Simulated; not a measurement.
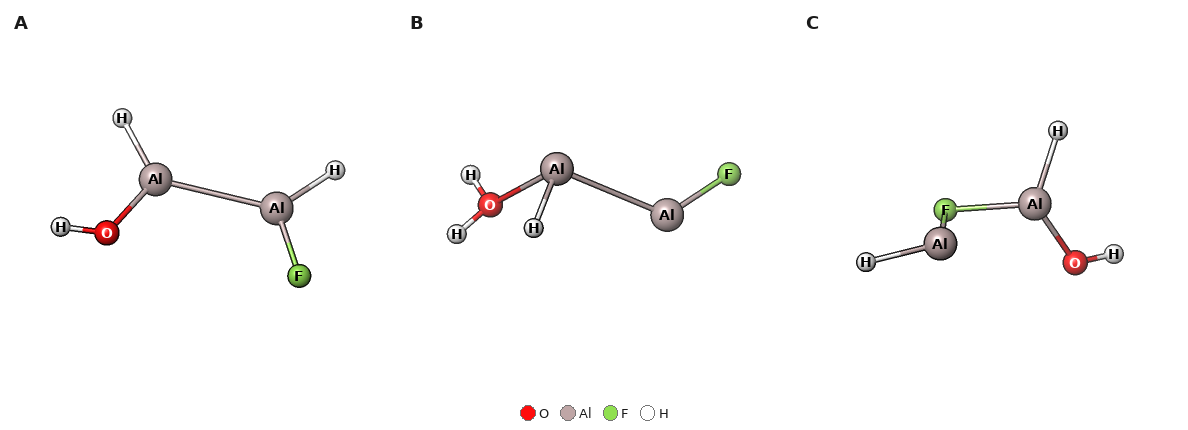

3 stationary structures of one formula. Geometries: PBE-D4/def2-SVP. Electronic energies: PBE-D4/def2-SVP, without zero-point energy. No frequency run is at hand to confirm each as a minimum. Each is one conformer, not always the lowest.

**Which is lowest in energy, and by how much?**

A is lowest (Cs); C lies 0.130 eV above it (C1), B lies 1.798 eV above it (C1).

Cost: 3 timed runs behind this (inputs of 7 atoms) took 19 to 76 s of wall time each, on 2 threads of AMD EPYC 7571. The hosts were shared, so the times are rough. The program was a development build.
